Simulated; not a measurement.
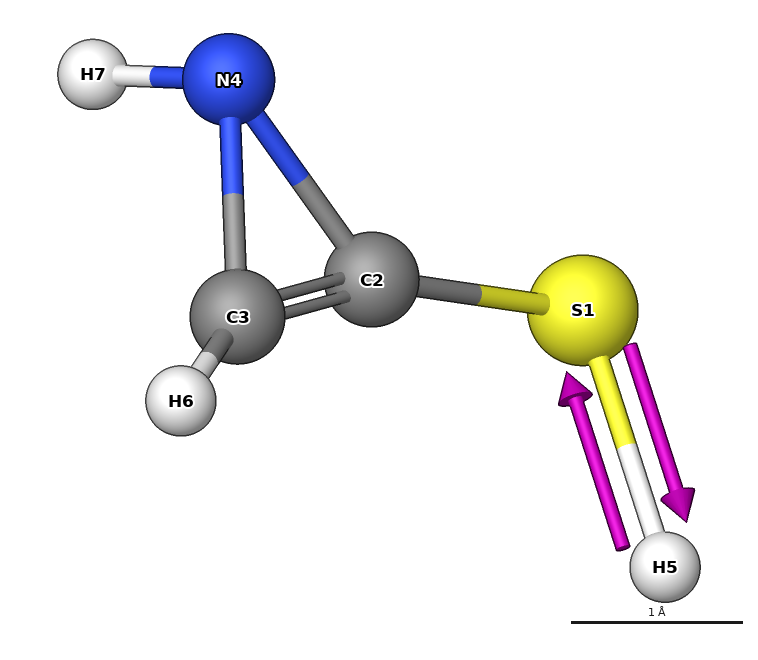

Arrows show the forces on the atoms, 0.3 Å of arrow for 1 eV/Å; forces under a tenth of the largest aren't drawn. Level of theory: PBE0-D4/def2-TZVP.

Along which bond is the force strongest?

S1–H5, now 1.654 Å: the forces pull its atoms together, so a first step downhill shortens it.

List the force components in the frame of the picture (x right, y up, z towards the viewer), in eV/Å.

```csv
atom,Fx,Fy,Fz
S1,1.11,−3.47,1.13
C2,0.00,0.00,0.00
C3,0.00,0.00,0.00
N4,0.00,0.00,0.00
H5,−1.11,3.47,−1.13
H6,0.00,0.00,0.00
H7,0.00,0.00,0.00
```

Time and hardware: the run behind this (7 atoms in its input) took 15 s of wall time on 2 threads (processor not recorded). The program was a development build.
